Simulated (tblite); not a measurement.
# Frequency calculation, with input and output: C₃H₈ClOSi

C₃H₈ClOSi, multiplicity 2, computed with GFN2-xTB harmonic vibrations, gas phase (tblite 0.8.0).

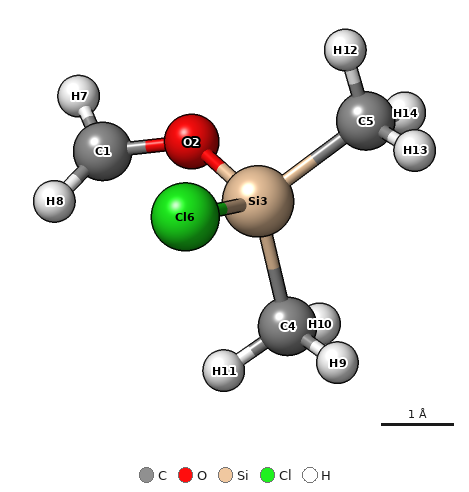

The structure (ball-and-stick view, seen at a tilt; atoms are numbered from 1 in the order of the input). Bond lengths as drawn: Cl–Si 2.04 Å, C–H 1.07 to 1.09 Å, C–O 1.34 Å, C–Si 1.89 to 1.91 Å and O–Si 1.64 Å.

Input:
```
{"job": {"kind": "ir", "xc": "GFN2-xTB", "basis": "xTB"}, "charge": 0, "multiplicity": 2}
C      2.314996    -0.033090     0.273964
O      1.086219    -0.563106     0.196401
Si    -0.433640     0.043795     0.215348
C     -0.786950     1.142686    -1.300255
C     -1.505602    -1.512997     0.315080
Cl    -0.666587     1.207206     1.874444
H      3.126657    -0.732870     0.283194
H      2.440644     0.994084     0.557081
H     -1.826027     1.455772    -1.329625
H     -0.575133     0.615804    -2.226146
H     -0.176586     2.042671    -1.287875
H     -1.251116    -2.119200     1.179422
H     -2.555231    -1.250145     0.394560
H     -1.385505    -2.131256    -0.568208
```

The first line tells a small driver script what to run in tblite; the rest is the geometry in Å.

Launch command:
```bash
OMP_NUM_THREADS=1 python <driver script> task.json out
```

Output:
```
mode    cm-1     km/mol
  1      51.2      2.68
  2      73.3      0.27
  3      90.3      0.04
  4     117.8      3.25
  5     140.3      0.10
  6     162.2      3.05
  7     175.7      3.76
  8     195.0      5.65
  9     248.5     29.79
 10     302.3     22.48
 11     333.3     43.45
 12     442.4     45.87
 13     658.3     69.75
 14     739.6     42.07
 15     762.3     10.48
 16     805.8      1.82
 17     836.1    130.76
 18     848.7    230.35
 19     871.3    196.38
 20    1080.8     15.95
 21    1283.6    125.94
 22    1372.4     11.12
 23    1376.5     29.58
 24    1380.7     14.18
 25    1472.2      0.30
 26    1475.2      0.50
 27    1476.6      2.86
 28    1479.1      0.56
 29    3028.9     20.53
 30    3042.4      7.61
 31    3044.8     20.10
 32    3051.5      8.24
 33    3055.5     30.78
 34    3058.9     10.90
 35    3112.6     17.47
 36    3164.8     25.32
ZPE 268.029  H(298)-E 298.308  G(298)-E 173.618 kJ/mol  S 418.21 J/(mol K)
```

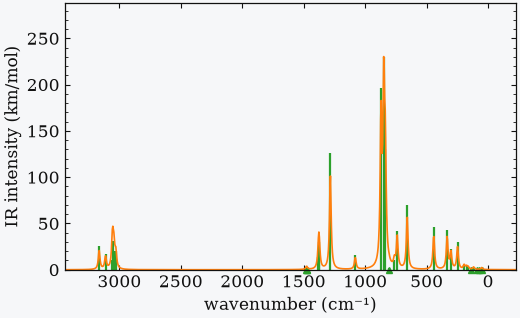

Harmonic infrared spectrum, unscaled: sticks (degenerate modes added up, dark ones marked on the axis) with a Lorentzian envelope of 16 cm⁻¹ full width, scaled to the tallest stick. 36 modes from 51 to 3165 cm⁻¹, none imaginary. The strongest line is at 849 cm⁻¹ (230 km/mol).

Summary:

- outcome: converged
- total energy: −567.1839 eV
- zero-point energy: 64.0600 kcal/mol
- hardware: 1 CPU thread, shared host
- peak memory: 0.3 GiB

Time and hardware: the GFN2-xTB harmonic vibrations run behind this (14 atoms in its input) took 0.42 s of wall time on one thread of Arm Neoverse V2. The machine was shared, so the time is rough.
